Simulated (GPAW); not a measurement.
## 2H-TiBr2 monolayer: simulated STM images

Aim: Tersoff-Hamann images of 2H-TiBr2 monolayer at several biases.

Method: GPAW, PAW setups; layer in a repeated cell with vacuum, relaxation of atoms and in-plane cell, in the first sound run; inputs show where later runs differ, in GPAW 26.7.0.

## 1. Set-up

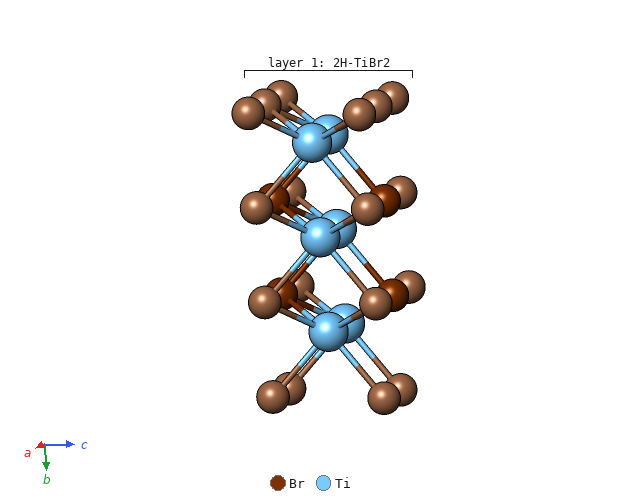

Start, viewed from the side, with the c axis across the page; bromine brown, titanium blue. 1×2×1 cells are drawn. Some periodic images of atoms are drawn too.

The cell holds 3 atoms: 2 Br and 1 Ti. Its edges and angles: a = 3.614 Å, b = 3.614 Å, c = 21.552 Å, α = 90.0°, β = 90.0°, γ = 120.0°. Vacuum lies along c.

## 2. Relaxing the atoms

The atoms are relaxed first, since the surface dipole, and with it the work function, follows the positions of the outer layers.

File run.py:

```python
import json
import numpy as np
from ase import Atoms
from ase.filters import FrechetCellFilter
from ase.optimize import BFGS
from gpaw import GPAW, PW

slab = Atoms(
    ['Br', 'Ti', 'Br'],
    positions=[
        [-0.00000, 2.08664, 9.00000],
        [0.00000, 0.00000, 10.77582],
        [-0.00000, 2.08664, 12.55165]],
    cell=[[3.61416, 0.0, 0.0], [-1.80708, 3.12995, 0.0], [0.0, 0.0, 21.5516]],
    pbc=[True, True, True])

slab.calc = GPAW(mode=PW(600), xc='PBE', kpts={'size': (9, 9, 1), 'gamma': True},
                 occupations={'name': 'fermi-dirac', 'width': 0.05}, nbands='160%',
                 convergence={'density': 1e-05}, maxiter=200,
                 symmetry={'tolerance': 1e-3}, txt='slab.txt')
result = {}
# The in-plane cell is free; stress needs a cell that repeats along all three vectors
path = []
opt = BFGS(FrechetCellFilter(slab, mask=[1, 1, 0, 0, 0, 1]), maxstep=0.2)
opt.attach(lambda: path.append((slab.get_potential_energy(), slab.positions.tolist(), slab.get_forces().tolist())))
result['relaxed'] = bool(opt.run(fmax=0.02, steps=45))
result['path'] = path
result['cell'] = slab.cell.tolist()
print('in-plane lattice', slab.cell.cellpar().round(4)[[0, 1, 5]])
energy = slab.get_potential_energy()
fermi = slab.calc.get_fermi_level()
v = slab.calc.get_electrostatic_potential().mean((0, 1)) - fermi
n = slab.calc.get_pseudo_density().mean((0, 1))
L = slab.cell[2, 2]
z = np.arange(len(v)) * L / len(v)
low, high = slab.positions[:, 2].min(), slab.positions[:, 2].max()
below, above = np.interp([low - 6.8, high + 6.8], z, v)
slopes = [np.interp(x, z, np.gradient(v, z)) for x in (low - 6.8, high + 6.8)]
eps = np.array([[slab.calc.get_eigenvalues(k, s) for k in range(len(slab.calc.get_ibz_k_points()))]
                for s in range(slab.calc.get_number_of_spins())]) - fermi
top, bottom = eps[eps < 0].max(), eps[eps > 0].min()
dipole = slab.get_dipole_moment()[2]
print(f'energy {energy:.4f} eV, Fermi level {fermi:.4f} eV, dipole {dipole:.5f} e A')
print(f'potential 6.8 A off the faces, from the Fermi level: lower {below:.4f} eV, upper {above:.4f} eV')
print(f'slope of the potential there: lower {slopes[0]:.5f}, upper {slopes[1]:.5f} eV/A')
print(f'nearest levels on the mesh: {top:.4f} and {bottom:.4f} eV')
print('magnetic moment', round(slab.get_magnetic_moment(), 3))
result.update(energy=energy, fermi=fermi, dipole=dipole, below=below, above=above, slopes=slopes, edges=[top, bottom],
              z=z.tolist(), v=v.tolist(), n=n.tolist(), positions=slab.positions.tolist(),
              forces=slab.get_forces(apply_constraint=False).tolist(), moments=slab.get_magnetic_moments().tolist())
json.dump(result, open('result.json', 'w'))
```

On the command line:

```bash
OMP_NUM_THREADS=1 OPENBLAS_NUM_THREADS=1 python run.py
```

The log of the run:

```text
Step          Energy          fmax
BFGS:    0      -13.090997        0.938526
BFGS:    1      -13.134030        0.847660
BFGS:    2      -13.266492        0.357083
BFGS:    3      -13.278837        0.117541
BFGS:    4      -13.279146        0.076332
BFGS:    5      -13.279418        0.085657
BFGS:    6      -13.279724        0.073229
BFGS:    7      -13.279973        0.034496
BFGS:    8      -13.280102        0.007267
in-plane lattice [  3.4665   3.4665 120.    ]
energy -13.2801 eV, Fermi level -0.4094 eV, dipole 0.00050 e A
potential 6.8 A off the faces, from the Fermi level: lower 3.5453 eV, upper 3.5434 eV
slope of the potential there: lower 0.00043, upper 0.00041 eV/A
nearest levels on the mesh: -0.3553 and 0.4382 eV
magnetic moment 0.0
```

Wall time 3.5 min (1 thread of Intel Xeon Platinum 8375C at 2.90GHz (Ice Lake), shared host); peak memory 0.33 GiB.

This run has no spin polarisation, although Ti can carry a moment.

This step gave:

| Quantity | Value |
| --- | --- |
| dipole along the normal | 5.01e-4 e·Å |
| levels nearest the Fermi level on the mesh | -0.3553, 0.4382 eV from the Fermi level |

Electrostatic potential energy of an electron (without an applied field's), less the Fermi level, planar mean against z:

```tsv
z (Å)	electrostatic potential energy of an electron (without an applied field's), less the Fermi level, planar mean (eV)
0	3.54
2	3.55
4	3.55
6	3.54
8	1.85
10	-4.56
12	-8.59
14	3.14
16	3.54
18	3.54
20	3.54
```

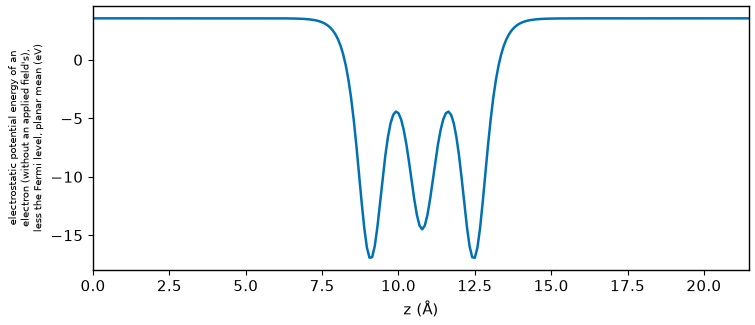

Electrostatic potential energy of an electron (without an applied field's), less the Fermi level, planar mean against z.

The pseudo valence density, planar mean oscillates, so the rows of the table below give means over windows of 2 Å about each position, cut where the curve ends. Its maxima inside the range that stand out by 2 % of the span (Å: e/Å³): 9.5: 0.427, 10.9: 1.17, 12.1: 0.427. Its minima: 10.0: 0.325, 11.6: 0.325.

The pseudo valence density, planar mean by z; means over each step:

```tsv
z (Å)	pseudo valence density, planar mean (e/Å³)
4	1.8e-6
6	6.4e-4
8	0.156
10	0.589
12	0.429
14	0.0739
16	1.5e-4
18	0
```

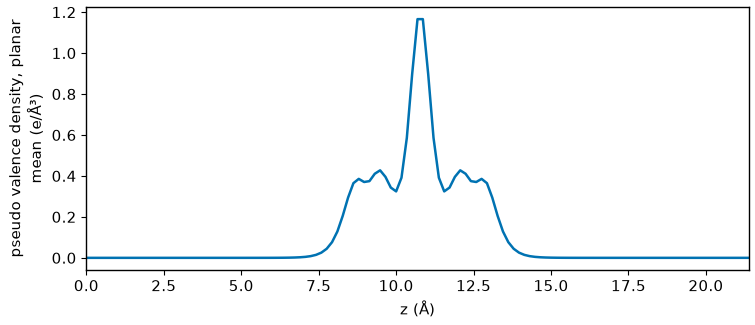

Pseudo valence density, planar mean, plotted against z.

The relaxation lowered the energy of the cell by 0.189 eV (energies extrapolated to zero smearing; the optimiser's log prints free energies). The largest force left on a free atom is 0.0056 eV/Å.

## 3. The slab's potential

With the geometry fixed, the planar mean of the potential gives the vacuum level on each side.

This step: GPAW, PAW setups; slab in vacuum (GPAW 26.7.0).

The cell differs from the one that the last finished run ended in (c 21.552 → 21.391 Å).

File run.py:

```python
import json
import numpy as np
from ase import Atoms
from ase.dft.stm import STM
from gpaw import GPAW, PW

slab = Atoms(
    ['Br', 'Ti', 'Br'],
    positions=[
        [-0.00000, 2.00138, 9.00000],
        [-0.00000, -0.00000, 10.69541],
        [-0.00000, 2.00138, 12.39083]],
    cell=[[3.46648, 0.0, 0.0], [-1.73324, 3.00206, 0.0], [0.0, 0.0, 21.3908]],
    pbc=[True, True, False])

slab.calc = GPAW(mode=PW(400), xc='PBE', kpts={'size': (9, 9, 1), 'gamma': True},
                 occupations={'name': 'fermi-dirac', 'width': 0.05}, nbands='160%',
                 convergence={'density': 1e-05}, maxiter=200,
                 poissonsolver={'dipolelayer': 'xy'},
                 symmetry={'tolerance': 1e-3}, txt='slab.txt')
result = {}
energy = slab.get_potential_energy()
fermi = slab.calc.get_fermi_level()
v = slab.calc.get_electrostatic_potential().mean((0, 1)) - fermi
n = slab.calc.get_pseudo_density().mean((0, 1))
L = slab.cell[2, 2]
z = np.arange(len(v)) * L / len(v)
low, high = slab.positions[:, 2].min(), slab.positions[:, 2].max()
below, above = np.interp([low - 6.8, high + 6.8], z, v)
slopes = [np.interp(x, z, np.gradient(v, z)) for x in (low - 6.8, high + 6.8)]
eps = np.array([[slab.calc.get_eigenvalues(k, s) for k in range(len(slab.calc.get_ibz_k_points()))]
                for s in range(slab.calc.get_number_of_spins())]) - fermi
top, bottom = eps[eps < 0].max(), eps[eps > 0].min()
dipole = slab.get_dipole_moment()[2]
print(f'energy {energy:.4f} eV, Fermi level {fermi:.4f} eV, dipole {dipole:.5f} e A')
print(f'potential 6.8 A off the faces, from the Fermi level: lower {below:.4f} eV, upper {above:.4f} eV')
print(f'slope of the potential there: lower {slopes[0]:.5f}, upper {slopes[1]:.5f} eV/A')
print(f'nearest levels on the mesh: {top:.4f} and {bottom:.4f} eV')
print('magnetic moment', round(slab.get_magnetic_moment(), 3))
result.update(energy=energy, fermi=fermi, dipole=dipole, below=below, above=above, slopes=slopes, edges=[top, bottom],
              z=z.tolist(), v=v.tolist(), n=n.tolist(), positions=slab.positions.tolist(),
              forces=slab.get_forces(apply_constraint=False).tolist(), moments=slab.get_magnetic_moments().tolist())

# Images need the states of the whole zone, up to time reversal
slab.calc = slab.calc.fixed_density(symmetry={'point_group': False}, txt='states.txt', nbands='250%',
                                    convergence={'bands': 'CBM+1.8'})
stm = STM(slab)
result['stm'] = []
for bias in [-2.0, -1.0, 1.5]:
    height = high + 4.0
    current = stm.get_averaged_current(bias, height)
    x, y, h = stm.scan(bias, current)
    i, f = divmod(height / L * stm.ldos.shape[2], 1)
    I = abs((1 - f) * stm.ldos[:, :, int(i)] + f * stm.ldos[:, :, int(i) + 1])
    print(f'bias {bias} V: mean current at 4.0 A {current:.4e}, corrugation {np.ptp(h):.4f} A')
    result['stm'].append(dict(bias=bias, current=current, h=(h - high).tolist(), I=I.tolist()))
json.dump(result, open('result.json', 'w'))
```

The log of the run:

```text
energy -13.2161 eV, Fermi level -0.3833 eV, dipole 0.00027 e A
potential 6.8 A off the faces, from the Fermi level: lower 3.5450 eV, upper 3.5398 eV
slope of the potential there: lower 0.00001, upper -0.00001 eV/A
nearest levels on the mesh: -0.3548 and 0.4374 eV
magnetic moment 0.0
bias -2.0 V: mean current at 4.0 A 2.3924e-06, corrugation 0.1640 A
bias -1.0 V: mean current at 4.0 A 2.3015e-06, corrugation 0.1524 A
bias 1.5 V: mean current at 4.0 A 3.2568e-05, corrugation 0.0393 A
```

It took 40 s on 1 thread; peak memory 0.34 GiB.

This step gave:

```yaml
dipole_along_the_normal: 2.70e-4 e·Å
levels_nearest_the_fermi_level_on_the_mesh: -0.3548, 0.4374 eV from the Fermi level
upper_work_function: 3.540 eV
lower_work_function: 3.545 eV
corrugation_minus_2: 0.1640 Å
corrugation_minus_1: 0.1524 Å
corrugation_1p5: 0.03932 Å
upper_ionisation_energy: 3.895 eV
```

The electrostatic potential energy of an electron (without an applied field's), less the Fermi level, planar mean by z:

```tsv
z (Å)	electrostatic potential energy of an electron (without an applied field's), less the Fermi level, planar mean (eV)
0	3.54
1	3.55
2	3.55
3	3.55
4	3.55
5	3.54
6	3.54
7	3.45
8	1.35
9	-16.9
10	-5.12
11	-11.1
12	-10.4
13	-3.79
14	3.23
15	3.53
16	3.54
17	3.54
18	3.54
19	3.54
20	3.54
21	3.54
```

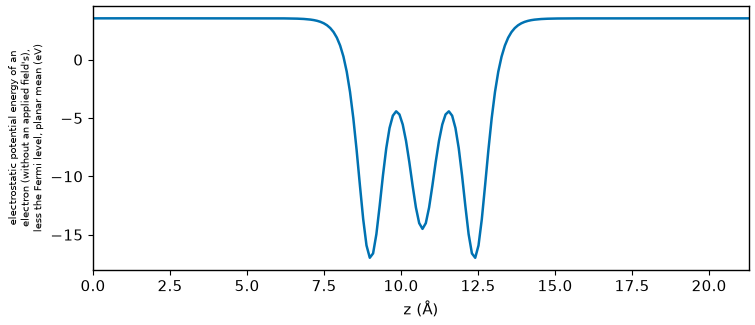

Electrostatic potential energy of an electron (without an applied field's), less the Fermi level, planar mean against z.

The pseudo valence density, planar mean oscillates, so the rows of the table below give means over windows of 2 Å about each position, cut where the curve ends. Its maxima inside the range that stand out by 2 % of the span (Å: e/Å³): 9.4: 0.427, 10.7: 1.21, 12.0: 0.427. Its minima: 9.8: 0.326, 11.6: 0.326.

The pseudo valence density, planar mean by z; means over each step:

```tsv
z (Å)	pseudo valence density, planar mean (e/Å³)
4	2.3e-6
6	8.4e-4
8	0.171
10	0.605
12	0.410
14	0.0615
16	1.2e-4
18	0
```

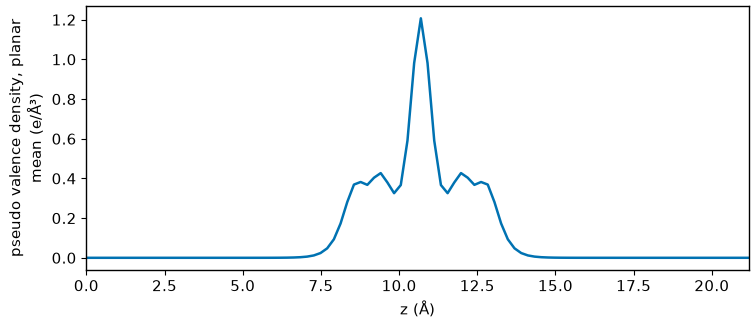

Pseudo valence density, planar mean against z.

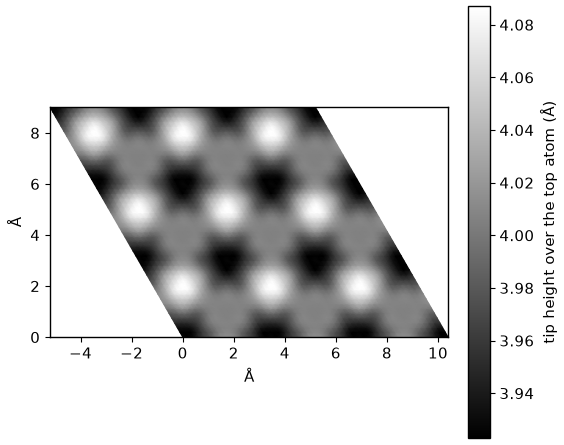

Tip height over the top atom over a1 and a2. Sample bias -2 V, constant current at the mean current 4.0 Å over the top atom. The cell is repeated, with its origin at the lower left corner.

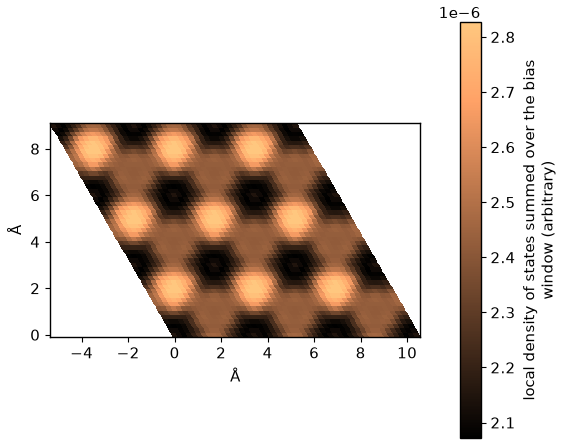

Local density of states summed over the bias window over a1 and a2. Sample bias -2 V, constant height 4.0 Å over the top atom. The cell is repeated, with its origin at the lower left corner.

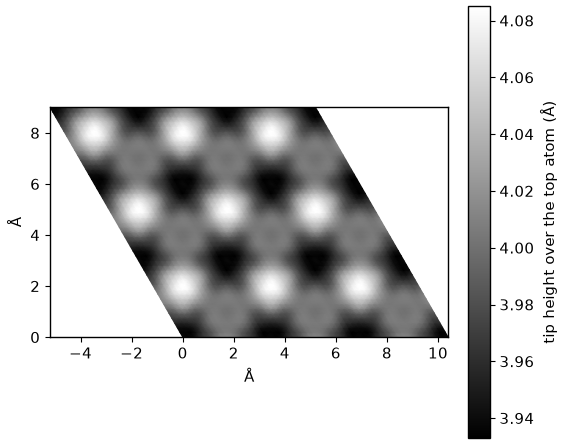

Tip height over the top atom over a1 and a2. Sample bias -1 V, constant current at the mean current 4.0 Å over the top atom. The cell is repeated, with its origin at the lower left corner.

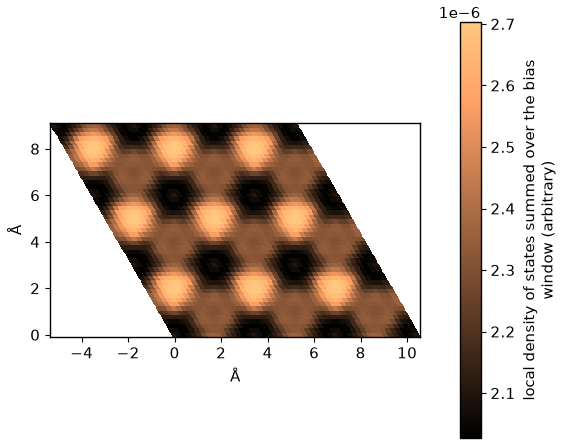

Local density of states summed over the bias window over a1 and a2. Sample bias -1 V, constant height 4.0 Å over the top atom. The cell is repeated, with its origin at the lower left corner.

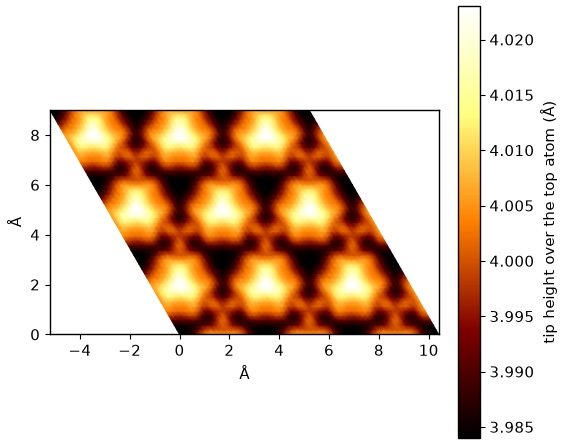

Tip height over the top atom over a1 and a2. Sample bias 1.5 V, constant current at the mean current 4.0 Å over the top atom. The cell is repeated, with its origin at the lower left corner.

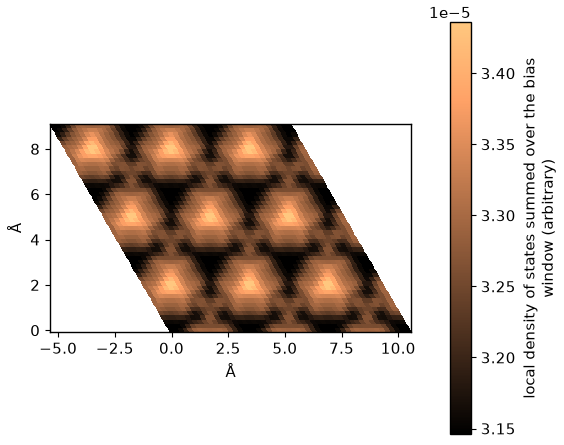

Local density of states summed over the bias window over a1 and a2. Sample bias 1.5 V, constant height 4.0 Å over the top atom. The cell is repeated, with its origin at the lower left corner.

The layer is gapped, so the Fermi level lies somewhere inside the gap, set by smearing and numerics, and these work functions are no property of the material; the band edges below the vacuum level are. The potential is flat to 1.2e-5 eV/Å where it is read, so the vacuum is wide enough.

## 4. Outcome

| Property | Result |
| --- | --- |
| work function, upper and lower face (Fermi level placed in the gap by the smearing) | 3.540 and 3.545 eV |
| ionisation energy from the upper face (highest filled level on the mesh) | 3.89 eV |
| electron affinity from the upper face (lowest empty Kohn-Sham level on the mesh) | 3.10 eV |
| dipole along the normal | 2.7e-4 e Å |
| corrugation at -2 V | 0.164 Å |
| corrugation at -1 V | 0.152 Å |
| corrugation at 1.5 V | 0.0393 Å |

**Reading.** The corrugation at constant current is largest at -2 V, where the tip height varies by 0.16 Å over the cell. Negative sample bias images filled states, positive bias empty ones. The levels nearest the Fermi level on the mesh lie 0.792 eV apart, so the slab is gapped there: the smearing puts the Fermi level inside the gap, and from either face the ionisation energy is the work function plus 0.35 eV. Both are Kohn-Sham levels on the mesh, and semilocal gaps are too small, so the affinity tends to come out too large and the ionisation energy too small. The images are of Tersoff-Hamann type: an s-wave tip, no tip-sample forces, heights closer than in a microscope. The starting lattice was a guess from atomic radii; the relaxation moved it by -4 %. Biases count from a Fermi level whose place in the gap is arbitrary, so only their reach past the band edges has a meaning. The small printed dipole stands for a step of -4.7 meV from the lower to the upper face, and the probes find -5.3 meV; values this small are near the numerical noise of both. The layer's cell and atoms come from the relaxation; spin-orbit coupling and temperature are left out.

[Logs are printed without paths, hosts, clocks, repeated set-up lines and the standing remarks that a program may print on its own settings, such as how far it seeks lower states.]

[Hosts, paths, dates, database ids (printed as entryN), source tags and the programs' standing remarks are cut or masked in the printed files.]
